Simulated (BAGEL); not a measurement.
# One shape, several levels: [BF2]+ (SMILES F[B+]F)

Wanted: a comparison of 4 runs (B3LYP/6-31G*, B3LYP/cc-pVTZ, PBE0/cc-pVTZ, RI-MP2/cc-pVTZ) of [BF2]+. 

The calculation is run with BAGEL 1.2.2.

1 further run of the same task is left out (it didn't finish).

**1. The structure to begin with**

The species is [BF2]+ (3 atoms), meant as a singlet with charge +1. SMILES: `F[B+]F`. The shape is that of a GFN2-xTB optimisation.

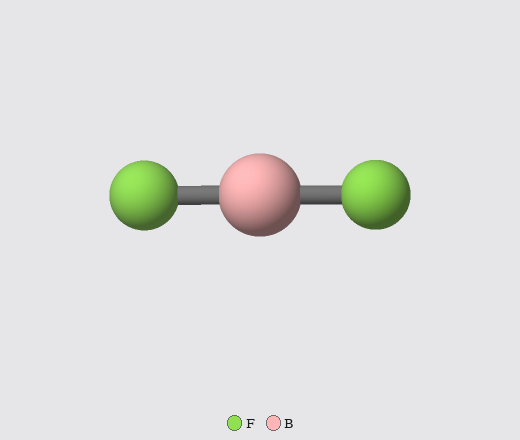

The structure, seen from a chosen angle (fluorine green, boron pink).

**2. The energy at B3LYP/6-31G(d) (density fitting with qzvpp-jkfit, spherical functions) (run 1)**

Input file dft.json:

```json
{ "bagel": [

{
  "title": "molecule",
  "basis": "6-31gs.json",
  "df_basis": "qzvpp-jkfit",
  "angstrom": "true",
  "geometry": [
    { "atom": "F", "xyz": [       0.327370,       1.133870,       0.305680 ] },
    { "atom": "B", "xyz": [       0.000740,      -0.000320,       0.000370 ] },
    { "atom": "F", "xyz": [      -0.328120,      -1.133550,      -0.306050 ] }
  ]
},

{ "title": "ks", "xc_func": "b3lyp", "charge": 1 },

{ "title": "print", "file": "orbitals.molden", "orbitals": "true" }

]}
```

The basis set 6-31G* is read from a file made from the Basis Set Exchange's data (not shown).

On the command line:

```console
$ BAGEL_NUM_THREADS=1 BAGEL dft.json > dft.out
```

What it wrote:

```text
* using 1 threads per process

  ===============================================================
  ===============================================================

  *** Geometry ***

  { "atom" : "F", "xyz" : [      0.618640,      2.142704,      0.577651 ] },
  { "atom" : "B", "xyz" : [      0.001398,     -0.000605,      0.000699 ] },
  { "atom" : "F", "xyz" : [     -0.620057,     -2.142099,     -0.578351 ] },

  Number of auxiliary basis functions:      229

  Since a DF basis is specified, we compute 2- and 3-index integrals:
    o Being stored without compression. Storage requirement is 0.003 GB

  Number of basis functions:       42
  Number of electrons      :       23

    * METHOD: MOLECULE                             0.03

  *** Kohn-Sham DFT ***

    * Removing 3825 points whose weight is below 1.00e-10
    * Grid points: 40893

  === Nuclear Repulsion ===
    56.6451617552

       - DIIS with orbital gradients will be used.

  === KS iteration (b3lyp / 6-31gs.json) ===
      0       -211.13953679          0.20723092           0.05
      1       -204.93373280          0.25136836           0.04
      2       -215.93072515          0.20156858           0.04
      3       -223.81295059          0.06540826           0.04
      4       -223.98840454          0.05149733           0.04
      5       -224.11653336          0.03735058           0.04
      6       -224.24589426          0.00298809           0.04
      7       -224.24673900          0.00039754           0.04
      8       -224.24675291          0.00002633           0.04
      9       -224.24675293          0.00002203           0.04
     10       -224.24675298          0.00000063           0.04
     11       -224.24675298          0.00000002           0.04
     12       -224.24675298          0.00000000           0.04
    * SCF iteration converged.

    * Permanent dipole moment:
           (   -0.002276,     0.000992,    -0.001131) a.u.

    * METHOD: KS                                   0.57

    * METHOD: PRINT                                0.00

  ===============================================================
```

Run time: 0.72 s. Hardware: 1 thread of Arm Neoverse V2, shared host; peak memory 0.11 GiB.

**3. The energy at B3LYP/cc-pVTZ (density fitting with qzvpp-jkfit) (run 2)**

Input file input.json:

```json
{ "bagel": [

{
  "title": "molecule",
  "basis": "cc-pvtz.json",
  "df_basis": "qzvpp-jkfit",
  "angstrom": "true",
  "geometry": [
    { "atom": "F", "xyz": [    0.327370,    1.133870,    0.305680 ] },
    { "atom": "B", "xyz": [    0.000740,   -0.000320,    0.000370 ] },
    { "atom": "F", "xyz": [   -0.328120,   -1.133550,   -0.306050 ] }
  ]
},
{
  "title": "ks",
  "xc_func": "b3lyp",
  "charge": 1
},
{
  "title": "print",
  "file": "orbitals.molden",
  "orbitals": "true"
}

]}
```

The basis set cc-pVTZ is read from a file made from the Basis Set Exchange's data (not shown).

On the command line:

```console
$ BAGEL_NUM_THREADS=1 BAGEL input.json > input.out
```

What it wrote:

```text
* using 1 threads per process

  ===============================================================
  ===============================================================

  *** Geometry ***

  { "atom" : "F", "xyz" : [      0.618640,      2.142704,      0.577651 ] },
  { "atom" : "B", "xyz" : [      0.001398,     -0.000605,      0.000699 ] },
  { "atom" : "F", "xyz" : [     -0.620057,     -2.142099,     -0.578351 ] },

  Number of auxiliary basis functions:      229

  Since a DF basis is specified, we compute 2- and 3-index integrals:
    o Being stored without compression. Storage requirement is 0.015 GB

  Number of basis functions:       90
  Number of electrons      :       23

    * METHOD: MOLECULE                             0.06

  *** Kohn-Sham DFT ***

    * Removing 3825 points whose weight is below 1.00e-10
    * Grid points: 40893

  === Nuclear Repulsion ===
    56.6451617552

       - DIIS with orbital gradients will be used.

  === KS iteration (b3lyp / cc-pvtz.json) ===
      0       -195.17026220          0.16509405           0.10
      1       -197.16999890          0.21347679           0.09
      2       -210.99684774          0.13893507           0.08
      3       -224.17891159          0.01642759           0.08
      4       -224.33515717          0.00600601           0.08
      5       -224.34176172          0.00265471           0.07
      6       -224.34333292          0.00141895           0.07
      7       -224.34384265          0.00009947           0.08
      8       -224.34384570          0.00000657           0.08
      9       -224.34384570          0.00000588           0.08
     10       -224.34384571          0.00000023           0.08
     11       -224.34384571          0.00000002           0.08
     12       -224.34384571          0.00000001           0.08
    * SCF iteration converged.

    * Permanent dipole moment:
           (   -0.002340,     0.001020,    -0.001163) a.u.

    * METHOD: KS                                   1.17

    * METHOD: PRINT                                0.01

  ===============================================================
```

Wall time 1.4 s (1 thread of Arm Neoverse V2, shared host); peak memory 0.2 GiB.

Run 3 isn't shown in full; the table further down has it.

**4. The energy at RI-MP2/cc-pVTZ (density fitting with qzvpp-jkfit) (run 4)**

Input file job.json:

```json
{ "bagel": [

{
  "title": "molecule",
  "basis": "cc-pvtz.json",
  "df_basis": "qzvpp-jkfit",
  "angstrom": "true",
  "geometry": [
    { "atom": "F", "xyz": [       0.327370,       1.133870,       0.305680 ] },
    { "atom": "B", "xyz": [       0.000740,      -0.000320,       0.000370 ] },
    { "atom": "F", "xyz": [      -0.328120,      -1.133550,      -0.306050 ] }
  ]
},

{ "title": "hf", "charge": 1 },

{ "title": "mp2", "charge": 1, "ncore": 3 }

]}
```

The basis set cc-pVTZ is read from a file made from the Basis Set Exchange's data (not shown).

On the command line:

```console
$ BAGEL_NUM_THREADS=1 BAGEL job.json > job.out
```

What it wrote:

```text
* using 1 threads per process

  ===============================================================
  ===============================================================

  *** Geometry ***

  { "atom" : "F", "xyz" : [      0.618640,      2.142704,      0.577651 ] },
  { "atom" : "B", "xyz" : [      0.001398,     -0.000605,      0.000699 ] },
  { "atom" : "F", "xyz" : [     -0.620057,     -2.142099,     -0.578351 ] },

  Number of auxiliary basis functions:      229

[... 21 lines left out ...]
    * SCF iteration converged.
[... 1 line left out ...]
    * Permanent dipole moment:
[... 2 lines left out ...]
    * METHOD: HF                                   0.19

  *** RHF ***

  === Nuclear Repulsion ===
    56.6451617552

      * DIIS with orbital gradients will be used.

  === RHF iteration (cc-pvtz.json) ===
      0       -223.40082087          0.00000000           0.01
    * SCF iteration converged.

    * Permanent dipole moment:
           (   -0.002764,     0.001203,    -0.001374) a.u.

  === DF-MP2 calculation ===

    * freezing 3 orbitals
    * 3-index integral transformation done
    * assembly done

      MP2 correlation energy:   -0.5680709261      0.01

      MP2 total energy:       -223.9688917961

    * METHOD: MP2                                  0.04

  ===============================================================
```

It took 0.42 s on 1 thread of Arm Neoverse V2, shared host.

**5. The series**

```
run                                                                 level  frozen core orbitals  energy (Eh)  HOMO energy (eV)  LUMO energy (eV)  HOMO–LUMO gap (eV)  wall time
  1  B3LYP/6-31G* (density fitting with qzvpp-jkfit, spherical functions)                     –  -224.246753            -22.21             -8.40               13.81     0.72 s
  2                      B3LYP/cc-pVTZ (density fitting with qzvpp-jkfit)                     –  -224.343846            -22.41             -8.71               13.69      1.4 s
  3                       PBE0/cc-pVTZ (density fitting with qzvpp-jkfit)                     –  -224.114484            -22.74             -8.27               14.47      1.4 s
  4                     RI-MP2/cc-pVTZ (density fitting with qzvpp-jkfit)                     3  -223.968892                 –                 –                   –     0.42 s
```

**6. Results**

```
                                          quantity          value
                               run 4: total energy  -223.96889 Eh
run 4: correlation energy (3 core orbitals frozen)     -568.1 mEh
```

In words: Over runs 1, 2, 3 the HOMO–LUMO gap runs from 13.69 eV (B3LYP/cc-pVTZ) to 14.47 eV (PBE0/cc-pVTZ). Totals of different functionals can't be ranked against each other. All runs together took 3.9 s, the longest 1.4 s.
